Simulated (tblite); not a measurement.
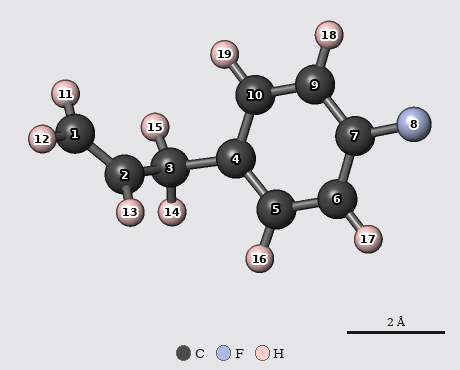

Starting structure of C9H9F. Style: ball-and-stick. Shown at a tilt.

Theory: tblite 0.8.0, GFN2-xTB geometry optimisation, gas phase.

```xyz
19

C     3.1219   -0.3647    0.4357
C     2.1597    0.3467   -0.1818
C     1.1878   -0.2987   -1.1135
C    -0.1838   -0.0623   -0.5746
C    -0.9383    1.0578   -0.8906
C    -2.2130    1.2410   -0.3687
C    -2.6844    0.2654    0.4943
F    -3.9158    0.4218    1.0343
C    -1.9394   -0.8583    0.8304
C    -0.6909   -1.0360    0.3070
H     3.2467   -1.4315    0.3020
H     3.8190    0.1165    1.1233
H     2.1133    1.4126    0.0444
H     1.2133    0.1744   -2.1222
H     1.4277   -1.3588   -1.1968
H    -0.5141    1.8054   -1.5749
H    -2.7871    2.1194   -0.6218
H    -2.3108   -1.6263    1.5009
H    -0.1214   -1.9150    0.5803
```

> Predict the outcome.

After 24 geometry steps the energy has fallen by 3.54 kcal/mol. The atom that moves furthest after the best rigid fit is H18 (0.094 Å). By element the largest moves are H 0.094 Å, C 0.047 Å, F 0.020 Å. Some distances before and after: C1–C2 1.347 → 1.319 Å, C3–H14 1.114 → 1.093 Å, C4–C10 1.408 → 1.389 Å, C5–H16 1.099 → 1.080 Å. Among the angles between lasting bonds that change: C3–C2–H13 121.6° → 115.0°, C1–C2–H13 116.8° → 120.5°, C3–C4–C10 116.6° → 120.2°.

History of the run:

| step | E − E(0), kcal/mol |
| --- | --- |
| 0 | 0.00 |
| 1 | -1.41 |
| 2 | -2.15 |
| 3 | -2.59 |
| 4 | -2.96 |
| 5 | -3.14 |
| 6 | -3.30 |
| 7 | -3.38 |
| 8 | -3.43 |
| 9 | -3.45 |
| 10 | -3.47 |
| 11 | -3.49 |
| 12 | -3.50 |
| 13 | -3.50 |
| 14 | -3.51 |
| 15 | -3.52 |
| 16 | -3.52 |
| 17 | -3.53 |
| 18 | -3.53 |
| 19 | -3.54 |
| 20 | -3.54 |
| 21 | -3.54 |
| 22 | -3.54 |
| 23 | -3.54 |
| 24 | -3.54 |

Final geometry:

```xyz
19

C     3.1400   -0.3539    0.4505
C     2.2030    0.3273   -0.1799
C     1.2069   -0.2761   -1.1277
C    -0.1818   -0.0940   -0.5744
C    -0.9318    1.0319   -0.8908
C    -2.1934    1.2193   -0.3552
C    -2.6966    0.2636    0.5072
F    -3.9306    0.4346    1.0311
C    -1.9714   -0.8626    0.8490
C    -0.7120   -1.0310    0.3040
H     3.2652   -1.4151    0.3078
H     3.8281    0.1175    1.1314
H     2.0928    1.3914   -0.0164
H     1.2854    0.2244   -2.0963
H     1.4231   -1.3370   -1.2613
H    -0.5291    1.7711   -1.5680
H    -2.7837    2.0890   -0.5968
H    -2.3912   -1.5868    1.5291
H    -0.1326   -1.9042    0.5644
```

The end point in the same view:

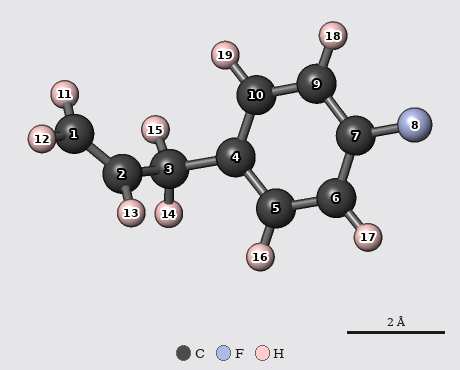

Time and hardware: the GFN2-xTB geometry optimisation behind this (19 atoms in its input) took 0.14 s of wall time on one thread of Arm Neoverse V2, with a peak memory of 0.18 GiB. The host was shared with other jobs.
